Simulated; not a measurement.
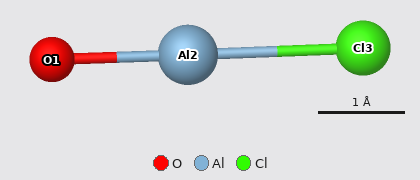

**Figure 1.** The structure (ball-and-stick view, seen at a tilt; atoms are numbered from 1 in the order of the input). Sticks mark near contacts. Bond lengths as drawn: Al–Cl 2.07 Å and Al–O 1.61 Å.

**Single-point calculation, with input and output: AlClO**

AlClO, computed with MP2/def2-TZVPP, RHF.

The geometry was optimised with r2SCAN/def2-SVP.

Input file:
```yaml
basis:
  gaussian:
    orbitals: def2-TZVPP
crystal:
  periodic: [false, false, false]
  atoms:
    - {symbol: O, position_ang: [1.156110, 0.210161, 1.326785]}
    - {symbol: Al, position_ang: [0.034364, 0.505486, 0.215903]}
    - {symbol: Cl, position_ang: [-1.412974, 0.895253, -1.214089]}
correlation:
  method: mp2
  frozen_orbitals: {Al: 5, Cl: 5, O: 1}
```

Run as:
```bash
dft run run.yaml --threads 1 --pin off --max-ram 3480MiB --events-out events.jsonl --progress --plain --runs-dir runs
```

What the program printed:
```
Functional definition: HF
  name "HF"
  exchange = exact_x
  correlation = 0
710 factors; integrals over basis functions are off by at most 1.2e-3 eV
mean field evaluation 1: about -21120.1453 eV, gradient 5.4e1 eV
mean field evaluation 2: about -21120.2398 eV, gradient 5.4e1 eV
mean field evaluation 4: about -21126.0663 eV, gradient 4.5e0 eV
mean field evaluation 8: about -21126.1733 eV, gradient 4.6e-1 eV
mean field evaluation 16: about -21126.1759 eV, gradient 2.9e-6 eV
mean field -21126.17588350 eV, -776.3726438822 hartree, gradient 2.9e-6 eV, S^2 0.000000; 0 other end points of the search recorded, 0 dependent functions left out
11 core orbitals not correlated: weight in the atoms' cores, before any rotation towards them, 1.000 or more for the frozen orbitals, at most 0.000 for the correlated occupied ones
reference -21126.17588350 eV, -776.3726438822 hartree; 8, 8 occupied and 96, 96 virtual orbitals, 710 factors
second order -13.80251745 eV of doubles, -0.00000000 eV of singles
Total energy: -21139.97840095 eV, -776.8798770428 hartree
```

Results in brief:

```json
{"quantity": "outcome", "value": "converged"}
{"quantity": "total energy", "value": "−776.879877 hartree"}
{"quantity": "SCF energy", "value": "−776.372644 hartree"}
{"quantity": "MP2 energy", "value": "−776.879877 hartree"}
{"quantity": "correlation energy", "value": "−0.507233 hartree"}
{"quantity": "basis functions", "value": "115"}
{"quantity": "SCF solution under orbital rotations", "value": "stable"}
{"quantity": "hardware", "value": "1 thread of Arm Neoverse V2, 112 GiB of memory available, shared host"}
{"quantity": "wall time", "value": "1.2 s"}
{"quantity": "peak memory", "value": "0.14 GiB"}
```
